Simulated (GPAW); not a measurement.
# Calculation of the molecule and its ions, with input and output: CH4OSi (part 2 of 2)

CH4OSi, SMILES O=C[SiH3]; vdW-DF2/dzp, scalar-relativistic datasets (GPAW 26.7.0). The geometry comes from this level: UFF from SMILES.

Geometry of the input (Å):
```
O  1.8610  0.7143  0.1492
C  1.0728  -0.1597  -0.1701
Si -0.7322  0.0830  0.1044
H  1.4345  -1.0797  -0.6156
H  -1.4622  -1.1055  -0.3612
H  -1.1872  1.2632  -0.6454
H  -0.9867  0.2844  1.5386
```

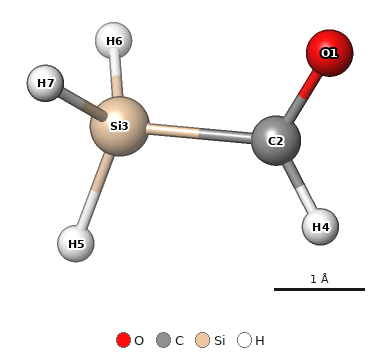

Fig. 1: The structure (ball-and-stick view, seen at a tilt; atoms are numbered from 1 in the order of the input).

## Log, continued
```
Energy contributions:
  Kinetic:          38.396734
  Coulomb:         -38.436550
  Zero:              0.076879
  External:          0.000000
  Xc:              -81.760964
  Entropy:           0.000000
  Spinorbit:         0.000000
  ----------------------------
  Free energy:     -81.723901
  Extrapolated:    -81.723901

dipole moment: (-0.264742, -0.261984, -0.096245)  # |e|*Ang

Fermi level: -4.572
Eigenvalues  # (at kpt = [0.000, 0.000, 0.000])
| band index |      eig [eV] | occ [0-2] |
|------------|---------------|-----------|
|          0 |       -26.568 |     2.000 |
|          1 |       -16.075 |     2.000 |
|          2 |       -13.655 |     2.000 |
|          3 |       -11.451 |     2.000 |
|          4 |       -10.388 |     2.000 |
|          5 |       -10.294 |     2.000 |
|          6 |        -8.999 |     2.000 |
|          7 |        -8.929 |     2.000 |
|          8 |        -5.964 |     2.000 |
|          9 |        -3.181 |     0.000 |
|         10 |         0.082 |     0.000 |
|         11 |         0.677 |     0.000 |
|         12 |         1.533 |     0.000 |
|         13 |         1.604 |     0.000 |
|         14 |         2.538 |     0.000 |

Gap: 2.783 eV
Transition (v -> c):
  (s=0, k=0, n=8, [0.00, 0.00, 0.00]) -> (s=0, k=0, n=9, [0.00, 0.00, 0.00])
No difference between direct/indirect transitions
vacuum-level: 0.000  # V
neutral       -81.72390 eV
  __  _  _
 | _ |_)|_||  |
 |__||  | ||/\| - 26.7.0

units:  Angstrom and eV
cores:  1
OpenMP: False

Versions:
  Python: 3.12.14
  ASE:    3.29.0
  Numpy:  2.5.5
  Scipy:  1.18.1
  Libxc:  7.0.0

        _gpaw.cpython-312-aarch64-linux-gnu.so

Input parameters:
  mode=LCAO(),
  basis={'default': 'dzp'},
  charge=1,
  h=0.16,
  maxiter=60,
  occupations=Occupations(name='fermi-dirac', width=0.0, fixmagmom=True),
  symmetry=Symmetry(point_group=False, time_reversal=False),
  xc=XC(name='vdW-DF2', backend='libvdwxc')

timing:  # [seconds]
  Total: 15.203  # ━━━━━━━━━━━━━━━━━━━━━━━━━━━━━━━━━━━━━━━━━━━━━━━━━━━━━━━━━━
  Init:   4.551  # ━━━━━━━━━━━━━━━━━╸
  SCF:   10.587  # ━━━━━━━━━━━━━━━━━━━━━━━━━━━━━━━━━━━━━━━━╸

Max RSS: 753.785  # MiB
      .-------------------.
     /|                   |
    / |                   |
   /  |                   |
  /   |                   |
 *    |    H              |
 |    |                   |
 |    |    Si     O       |
 |    |    H   C          |
 |    .--H------H---------.
 |   /                   /
 |  /                   /
 | /                   /
 |/                   /
 *-------------------*

Atoms  # Å, Bohr magnetons
|   | symbol |        x |        y |        z |    initial magnetic moments |
|---|--------|----------|----------|----------|-----------------------------|
| 0 |      O | 5.823241 | 4.319829 | 3.294638 | ( 0.0000,  0.0000,  0.1429) |
| 1 |      C | 5.035063 | 3.445853 | 2.975343 | ( 0.0000,  0.0000,  0.1429) |
| 2 |     Si | 3.230030 | 3.688469 | 3.249842 | ( 0.0000,  0.0000,  0.1429) |
| 3 |      H | 5.396706 | 2.525799 | 2.529803 | ( 0.0000,  0.0000,  0.1429) |
| 4 |      H | 2.500000 | 2.500000 | 2.784266 | ( 0.0000,  0.0000,  0.1429) |
| 5 |      H | 2.775006 | 4.868684 | 2.500000 | ( 0.0000,  0.0000,  0.1429) |
| 6 |      H | 2.975582 | 3.889896 | 4.684031 | ( 0.0000,  0.0000,  0.1429) |

Unit cell  # Å
| periodic |        x |        y |        z |  lengths |    angles |
|----------|----------|----------|----------|----------|-----------|
|       no | 8.323241 | 0.000000 | 0.000000 | 8.323241 | 90.000000 |
|       no | 0.000000 | 7.368684 | 0.000000 | 7.368684 | 90.000000 |
|       no | 0.000000 | 0.000000 | 7.184031 | 7.184031 | 90.000000 |

Number of symmetries: 1
Symmetry operations  # r_c * U_cc + t_c -> r_c
|   | kind |            matrix            |
|---|------|------------------------------|
| 0 |  E   |  1, 0, 0,  0, 1, 0,  0, 0, 1 |

BZ-sampling:
  Number of BZ points: 1
  Number of IBZ points: 1

  Monkhorst-Pack size: [1, 1, 1]
  Monkhorst-Pack shift: [0, 0, 0]

K-points  # in reciprocal-cell coordinates
|   |                                coordinates |     weight |
|---|--------------------------------------------|------------|
| 0 | (  0.00000000,   0.00000000,   0.00000000) | 1.00000000 |

basis functions: 59
Spin-components: 2 (collinear spins)
Bands:           15
Projectors:      27
Spin-degeneracy: 1
Datatype:        <class 'float'>

  Storage: CPU
  Wave functions: 14_160 bytes (14_160 per core)

Parallelization:
  kpt:    1
  domain: 1
  band:   1

Density:
  Valence electrons: 18.0
  Components: 2
  Grid points: [52 48 44]
  Charge: 1.0  # |e|

Potential:
  Grid points: [52 48 44]

species:
  O:
    name:    Oxygen
    Z:       8.0
    valence: 6
    core:    2
    charge:  0.0  # [|e|]
    file:    O.PBE.gz
    compensation charges:
      type: gauss
      rc: 0.21  # [Å]
      lmax: 2
    cutoffs:
      filter: 1.17  # [Å]
      core: 0.83  # [Å]
    projectors
    | kind |    occ | energy [eV] | rcut [Å] |
    |------|--------|-------------|----------|
    |   2s |  2.000 |     -23.961 |    0.688 |
    |   2p |  4.000 |      -9.029 |    0.598 |
    |    s |        |       3.251 |    0.688 |
    |    p |        |      18.182 |    0.598 |
    |    d |        |       0.000 |    0.619 |

    LCAO basis set for O:
      Name: dzp
      File: O.dzp.basis.gz
      Number of radial functions: 5
      Number of spherical harmonics: 13
        l=0, rc=4.3438 Bohr: 2s-sz confined orbital
        l=1, rc=5.3906 Bohr: 2p-sz confined orbital
        l=0, rc=2.2969 Bohr: 2s-dz split-valence wave
        l=1, rc=2.8906 Bohr: 2p-dz split-valence wave
        l=2, rc=5.3906 Bohr: d-type Gaussian polarization
      Number of RI-basis functions 0

  C:
    name:    Carbon
    Z:       6.0
    valence: 4
    core:    2
    charge:  0.0  # [|e|]
    file:    C.PBE.gz
    compensation charges:
      type: gauss
      rc: 0.20  # [Å]
      lmax: 2
    cutoffs:
      filter: 1.14  # [Å]
      core: 1.14  # [Å]
    projectors
    | kind |    occ | energy [eV] | rcut [Å] |
    |------|--------|-------------|----------|
    |   2s |  2.000 |     -13.751 |    0.635 |
    |   2p |  2.000 |      -5.284 |    0.635 |
    |    s |        |      13.461 |    0.635 |
    |    p |        |      21.927 |    0.635 |
    |    d |        |       0.000 |    0.635 |

    LCAO basis set for C:
      Name: dzp
      File: C.dzp.basis.gz
      Number of radial functions: 5
      Number of spherical harmonics: 13
        l=0, rc=5.5469 Bohr: 2s-sz confined orbital
        l=1, rc=6.6719 Bohr: 2p-sz confined orbital
        l=0, rc=3.0312 Bohr: 2s-dz split-valence wave
        l=1, rc=3.7500 Bohr: 2p-dz split-valence wave
        l=2, rc=6.6719 Bohr: d-type Gaussian polarization
      Number of RI-basis functions 0

  Si:
    name:    Silicon
    Z:       14.0
    valence: 4
    core:    10
    charge:  0.0  # [|e|]
    file:    Si.PBE.gz
    compensation charges:
      type: gauss
      rc: 0.33  # [Å]
      lmax: 2
    cutoffs:
      filter: 1.86  # [Å]
      core: 2.06  # [Å]
    projectors
    | kind |    occ | energy [eV] | rcut [Å] |
    |------|--------|-------------|----------|
    |   3s |  2.000 |     -10.812 |    1.058 |
    |   3p |  2.000 |      -4.081 |    1.058 |
    |    s |        |      16.399 |    1.058 |
    |    p |        |      23.130 |    1.058 |
    |    d |        |       0.000 |    1.058 |

    LCAO basis set for Si:
      Name: dzp
      File: Si.dzp.basis.gz
      Number of radial functions: 5
      Number of spherical harmonics: 13
        l=0, rc=6.8594 Bohr: 3s-sz confined orbital
        l=1, rc=9.0625 Bohr: 3p-sz confined orbital
        l=0, rc=3.8906 Bohr: 3s-dz split-valence wave
        l=1, rc=5.2344 Bohr: 3p-dz split-valence wave
        l=2, rc=9.0625 Bohr: d-type Gaussian polarization
      Number of RI-basis functions 0

  H:
    name:    Hydrogen
    Z:       1.0
    valence: 1
    core:    0
    charge:  0.0  # [|e|]
    file:    H.PBE.gz
    compensation charges:
      type: gauss
      rc: 0.15  # [Å]
      lmax: 2
    cutoffs:
      filter: 0.85  # [Å]
      core: 0.53  # [Å]
    projectors
    | kind |    occ | energy [eV] | rcut [Å] |
    |------|--------|-------------|----------|
    |   1s |  1.000 |      -6.494 |    0.476 |
    |    s |        |      20.717 |    0.476 |
    |    p |        |       0.000 |    0.476 |

    LCAO basis set for H:
      Name: dzp
      File: H.dzp.basis.gz
      Number of radial functions: 3
      Number of spherical harmonics: 5
        l=0, rc=6.4219 Bohr: 1s-sz confined orbital
        l=0, rc=3.6094 Bohr: 1s-dz split-valence wave
        l=1, rc=6.4219 Bohr: p-type Gaussian polarization
      Number of RI-basis functions 0

Reference energy: -11004.785316  # eV

eigensolver:
  <gpaw.new.lcao.eigensolver.LCAOEigensolver object at 0xff876f3e5310>
density mixing:
  MSR1-Mixer
  Pratt-step length: 0.05
  Maximum mixing coefficient: 0.75
  Old densities: 10
  SVD Regularization: 0.005
  Good broyden scale: 1.0
  Trust region scale: 1.0
  Backstep threshold: 4.0
  History deletion threshold: 6.0
  Fourier metric: weight=20.0, sigma=0.015

occupation numbers:
  Fixed magnetic moment: 1.000
  # Zero width

FastPoissonSolver using
    Stencil: 6*3+1=19 point O(h^6) finite-difference Laplacian
    FFT axes: []
    FST axes: [np.int64(2), np.int64(1), np.int64(0)]

xc functional:
  name: vdW-DF2 with libvdwxc
  Mode: serial
  Semilocal: GGA_X_RPW86+LDA_C_PW with 2 nearest neighbor stencil
  Local blocksize: 104 x 96 x 88
  PAW datasets: PBE
interpolation: tri-quintic # 5. degree polynomial

      .-------------------.
     /|                   |
    / |                   |
   /  |                   |
  /   |                   |
 *    |    H              |
 |    |                   |
 |    |    Si     O       |
 |    |    H   C          |
 |    .--H------H---------.
 |   /                   /
 |  /                   /
 | /                   /
 |/                   /
 *-------------------*

Atoms  # Å, Bohr magnetons
|   | symbol |        x |        y |        z |    initial magnetic moments |
|---|--------|----------|----------|----------|-----------------------------|
| 0 |      O | 5.823241 | 4.319829 | 3.294638 | ( 0.0000,  0.0000,  0.1429) |
| 1 |      C | 5.035063 | 3.445853 | 2.975343 | ( 0.0000,  0.0000,  0.1429) |
| 2 |     Si | 3.230030 | 3.688469 | 3.249842 | ( 0.0000,  0.0000,  0.1429) |
| 3 |      H | 5.396706 | 2.525799 | 2.529803 | ( 0.0000,  0.0000,  0.1429) |
| 4 |      H | 2.500000 | 2.500000 | 2.784266 | ( 0.0000,  0.0000,  0.1429) |
| 5 |      H | 2.775006 | 4.868684 | 2.500000 | ( 0.0000,  0.0000,  0.1429) |
| 6 |      H | 2.975582 | 3.889896 | 4.684031 | ( 0.0000,  0.0000,  0.1429) |

Unit cell  # Å
| periodic |        x |        y |        z |  lengths |    angles |
|----------|----------|----------|----------|----------|-----------|
|       no | 8.323241 | 0.000000 | 0.000000 | 8.323241 | 90.000000 |
|       no | 0.000000 | 7.368684 | 0.000000 | 7.368684 | 90.000000 |
|       no | 0.000000 | 0.000000 | 7.184031 | 7.184031 | 90.000000 |

Number of symmetries: 1
Symmetry operations  # r_c * U_cc + t_c -> r_c
|   | kind |            matrix            |
|---|------|------------------------------|
| 0 |  E   |  1, 0, 0,  0, 1, 0,  0, 0, 1 |

BZ-sampling:
  Number of BZ points: 1
  Number of IBZ points: 1

  Monkhorst-Pack size: [1, 1, 1]
  Monkhorst-Pack shift: [0, 0, 0]

K-points  # in reciprocal-cell coordinates
|   |                                coordinates |     weight |
|---|--------------------------------------------|------------|
| 0 | (  0.00000000,   0.00000000,   0.00000000) | 1.00000000 |

basis functions: 59
Spin-components: 2 (collinear spins)
Bands:           15
Projectors:      27
Spin-degeneracy: 1
Datatype:        <class 'float'>

  Storage: CPU
  Wave functions: 14_160 bytes (14_160 per core)

Parallelization:
  kpt:    1
  domain: 1
  band:   1

Density:
  Valence electrons: 18.0
  Components: 2
  Grid points: [52 48 44]
  Charge: 1.0  # |e|

Potential:
  Grid points: [52 48 44]

species:
  O:
    name:    Oxygen
    Z:       8.0
    valence: 6
    core:    2
    charge:  0.0  # [|e|]
    file:    O.PBE.gz
    compensation charges:
      type: gauss
      rc: 0.21  # [Å]
      lmax: 2
    cutoffs:
      filter: 1.17  # [Å]
      core: 0.83  # [Å]
    projectors
    | kind |    occ | energy [eV] | rcut [Å] |
    |------|--------|-------------|----------|
    |   2s |  2.000 |     -23.961 |    0.688 |
    |   2p |  4.000 |      -9.029 |    0.598 |
    |    s |        |       3.251 |    0.688 |
    |    p |        |      18.182 |    0.598 |
    |    d |        |       0.000 |    0.619 |

    LCAO basis set for O:
      Name: dzp
      File: O.dzp.basis.gz
      Number of radial functions: 5
      Number of spherical harmonics: 13
        l=0, rc=4.3438 Bohr: 2s-sz confined orbital
        l=1, rc=5.3906 Bohr: 2p-sz confined orbital
        l=0, rc=2.2969 Bohr: 2s-dz split-valence wave
        l=1, rc=2.8906 Bohr: 2p-dz split-valence wave
        l=2, rc=5.3906 Bohr: d-type Gaussian polarization
      Number of RI-basis functions 0

  C:
    name:    Carbon
    Z:       6.0
    valence: 4
    core:    2
    charge:  0.0  # [|e|]
    file:    C.PBE.gz
    compensation charges:
      type: gauss
      rc: 0.20  # [Å]
      lmax: 2
    cutoffs:
      filter: 1.14  # [Å]
      core: 1.14  # [Å]
    projectors
    | kind |    occ | energy [eV] | rcut [Å] |
    |------|--------|-------------|----------|
    |   2s |  2.000 |     -13.751 |    0.635 |
    |   2p |  2.000 |      -5.284 |    0.635 |
    |    s |        |      13.461 |    0.635 |
    |    p |        |      21.927 |    0.635 |
    |    d |        |       0.000 |    0.635 |

    LCAO basis set for C:
      Name: dzp
      File: C.dzp.basis.gz
      Number of radial functions: 5
      Number of spherical harmonics: 13
        l=0, rc=5.5469 Bohr: 2s-sz confined orbital
        l=1, rc=6.6719 Bohr: 2p-sz confined orbital
        l=0, rc=3.0312 Bohr: 2s-dz split-valence wave
        l=1, rc=3.7500 Bohr: 2p-dz split-valence wave
        l=2, rc=6.6719 Bohr: d-type Gaussian polarization
      Number of RI-basis functions 0

  Si:
    name:    Silicon
    Z:       14.0
    valence: 4
    core:    10
    charge:  0.0  # [|e|]
    file:    Si.PBE.gz
    compensation charges:
      type: gauss
      rc: 0.33  # [Å]
      lmax: 2
    cutoffs:
      filter: 1.86  # [Å]
      core: 2.06  # [Å]
    projectors
    | kind |    occ | energy [eV] | rcut [Å] |
    |------|--------|-------------|----------|
    |   3s |  2.000 |     -10.812 |    1.058 |
    |   3p |  2.000 |      -4.081 |    1.058 |
    |    s |        |      16.399 |    1.058 |
    |    p |        |      23.130 |    1.058 |
    |    d |        |       0.000 |    1.058 |

    LCAO basis set for Si:
      Name: dzp
      File: Si.dzp.basis.gz
      Number of radial functions: 5
      Number of spherical harmonics: 13
        l=0, rc=6.8594 Bohr: 3s-sz confined orbital
        l=1, rc=9.0625 Bohr: 3p-sz confined orbital
        l=0, rc=3.8906 Bohr: 3s-dz split-valence wave
        l=1, rc=5.2344 Bohr: 3p-dz split-valence wave
        l=2, rc=9.0625 Bohr: d-type Gaussian polarization
      Number of RI-basis functions 0

  H:
    name:    Hydrogen
    Z:       1.0
    valence: 1
    core:    0
    charge:  0.0  # [|e|]
    file:    H.PBE.gz
    compensation charges:
      type: gauss
      rc: 0.15  # [Å]
      lmax: 2
    cutoffs:
      filter: 0.85  # [Å]
      core: 0.53  # [Å]
    projectors
    | kind |    occ | energy [eV] | rcut [Å] |
    |------|--------|-------------|----------|
    |   1s |  1.000 |      -6.494 |    0.476 |
    |    s |        |      20.717 |    0.476 |
    |    p |        |       0.000 |    0.476 |

    LCAO basis set for H:
      Name: dzp
      File: H.dzp.basis.gz
      Number of radial functions: 3
      Number of spherical harmonics: 5
        l=0, rc=6.4219 Bohr: 1s-sz confined orbital
        l=0, rc=3.6094 Bohr: 1s-dz split-valence wave
        l=1, rc=6.4219 Bohr: p-type Gaussian polarization
      Number of RI-basis functions 0

Reference energy: -11004.785316  # eV

eigensolver:
  <gpaw.new.lcao.eigensolver.LCAOEigensolver object at 0xff876f3935f0>
density mixing:
  MSR1-Mixer
  Pratt-step length: 0.05
  Maximum mixing coefficient: 0.75
  Old densities: 10
  SVD Regularization: 0.005
  Good broyden scale: 1.0
  Trust region scale: 1.0
  Backstep threshold: 4.0
  History deletion threshold: 6.0
  Fourier metric: weight=20.0, sigma=0.015

occupation numbers:
  Fixed magnetic moment: 1.000
  # Zero width

FastPoissonSolver using
    Stencil: 6*3+1=19 point O(h^6) finite-difference Laplacian
    FFT axes: []
    FST axes: [np.int64(2), np.int64(1), np.int64(0)]

xc functional:
  name: vdW-DF2 with libvdwxc
  Mode: serial
  Semilocal: GGA_X_RPW86+LDA_C_PW with 2 nearest neighbor stencil
  Local blocksize: 104 x 96 x 88
  PAW datasets: PBE
interpolation: tri-quintic # 5. degree polynomial

Initialization done in: 6.253 s

convergence criteria:
- Maximum [total energy] change in last 3 cyles: 0.0005 eV / valence electron
- Maximum integral of absolute [dens]ity change: 0.0001 electrons / valence electron
- Maximum integral of absolute [eigenst]ate change: 4e-08 eV^2 / valence electron
maximum number of iterations: 60

SCF iterations
|iter     |     time |      energy | eigst |  dens |  magmom |
|---------|----------|-------------|-------|-------|---------|
|iter:   1| 00:00:21 |  -73.599316 |      c|       |  +0.9993|
|iter:   2| 00:00:23 |  -73.354599 |      c| -0.55 |  +0.9993|
|iter:   3| 00:00:25 |  -71.822910 |      c| -0.58 |  +0.9998|
|iter:   4| 00:00:28 |  -71.856633 |      c| -1.22 |  +0.9999|
|iter:   5| 00:00:30 |  -71.831063 |      c| -1.54 |  +1.0000|
|iter:   6| 00:00:32 |  -71.835735 |      c| -1.84 |  +1.0000|
|iter:   7| 00:00:34 |  -71.836566c|      c| -2.33 |  +1.0000|
|iter:   8| 00:00:36 |  -71.836700c|      c| -2.76 |  +1.0000|
|iter:   9| 00:00:38 |  -71.836706c|      c| -3.17 |  +1.0000|
|iter:  10| 00:00:40 |  -71.836710c|      c| -3.65 |  +1.0000|
|iter:  11| 00:00:42 |  -71.836712c|      c| -4.08c|  +1.0000|

Converged in 11 steps
SCF loop duration: 21.104 s (1.919 s/step)
Energy contributions relative to reference atoms: (reference = -11004.785316)

Energy contributions:
  Kinetic:          24.455670
  Coulomb:         -25.379728
  Zero:              0.082462
  External:          0.000000
  Xc:              -70.995116
  Entropy:           0.000000
  Spinorbit:         0.000000
  ----------------------------
  Free energy:     -71.836712
  Extrapolated:    -71.836712

dipole moment: (4.325962, 3.425230, 3.009013)  # |e|*Ang

Total magnetic moment: (0.000000, 0.000000, 1.000001)

Local magnetic moments
|        x |        y |        z |
|----------|----------|----------|
| 0.000000 | 0.000000 | 0.395627 |  # O    0
| 0.000000 | 0.000000 | 0.034979 |  # C    1
| 0.000000 | 0.000000 | 0.074052 |  # Si   2
| 0.000000 | 0.000000 | 0.057580 |  # H    3
| 0.000000 | 0.000000 | 0.013134 |  # H    4
| 0.000000 | 0.000000 | 0.000777 |  # H    5
| 0.000000 | 0.000000 | 0.000542 |  # H    6

Fermi levels: -12.466, -14.316
Eigenvalues  # (at kpt = [0.000, 0.000, 0.000])
| band index |      eig [eV] | occ [0-1] |      eig [eV] | occ [0-1] |
|------------|---------------|-----------|---------------|-----------|
|          0 |       -36.138 |     1.000 |       -35.409 |     1.000 |
|          1 |       -24.316 |     1.000 |       -23.836 |     1.000 |
|          2 |       -21.507 |     1.000 |       -20.840 |     1.000 |
|          3 |       -20.122 |     1.000 |       -19.698 |     1.000 |
|          4 |       -18.817 |     1.000 |       -18.555 |     1.000 |
|          5 |       -18.296 |     1.000 |       -17.711 |     1.000 |
|          6 |       -15.256 |     1.000 |       -15.054 |     1.000 |
|          7 |       -15.098 |     1.000 |       -14.913 |     1.000 |
|          8 |       -14.995 |     1.000 |       -13.719 |     0.000 |
|          9 |       -11.213 |     0.000 |       -11.049 |     0.000 |
|         10 |        -5.973 |     0.000 |        -5.832 |     0.000 |
|         11 |        -5.531 |     0.000 |        -5.390 |     0.000 |
|         12 |        -4.426 |     0.000 |        -4.401 |     0.000 |
|         13 |        -3.987 |     0.000 |        -3.877 |     0.000 |
|         14 |        -3.604 |     0.000 |        -3.388 |     0.000 |

Gap: 2.506 eV
Transition (v -> c):
  (s=1, k=0, n=8, [0.00, 0.00, 0.00]) -> (s=0, k=0, n=9, [0.00, 0.00, 0.00])
No difference between direct/indirect transitions
vacuum-level: 0.000  # V
oxidised      -71.83671 eV
Vertical IP             9.887 eV
```

## Key numbers

- outcome: converged
- ionisation energy: 9.89 eV
- wall time: 43 s
- peak memory: 1 GiB

Settings noted for this run: vacuum set to 2.5 (from 5.0).

Hardware used: one thread of Arm Neoverse V1. The host was shared with other jobs.
